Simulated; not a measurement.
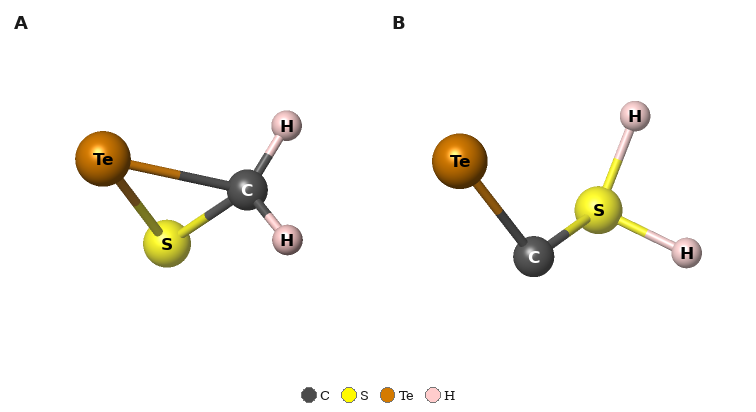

2 stationary structures of one formula. Geometries: PBE0-D4/def2-TZVP. Electronic energies: RHF-CCSD(T) (frozen core)/def2-TZVPP, without zero-point energy. No frequency run is at hand to confirm each as a minimum.

Question: Which is lowest in energy, and by how much?

Answer: A is lowest (Cs); B lies 342.8 kJ/mol above it (C1).

Give E(B) − E(A) in kJ/mol at these levels too: r2SCAN-D4/def2-TZVPP; RHF-CCSD(T) (frozen core)/def2-TZVPP; B3LYP-D4/def2-TZVPP; ωB97M-V/def2-TZVPP; PBE0-D4/def2-TZVP; PBE0-D4/def2-TZVPP; PBE-D4/def2-TZVPP.

| level | E(B) − E(A) (kJ/mol) |
| --- | --- |
| r2SCAN-D4/def2-TZVPP | +338.0 |
| RHF-CCSD(T) (frozen core)/def2-TZVPP | +342.8 |
| B3LYP-D4/def2-TZVPP | +338.1 |
| ωB97M-V/def2-TZVPP | +360.2 |
| PBE0-D4/def2-TZVP | +354.8 |
| PBE0-D4/def2-TZVPP | +354.4 |
| PBE-D4/def2-TZVPP | +329.5 |

Time and hardware: 14 timed runs behind this (inputs of 5 atoms) took 1.6 to 42 s of wall time each (median 4.2 s), on 2 threads of Arm Neoverse V2. The hosts were shared, and the program was a development build.
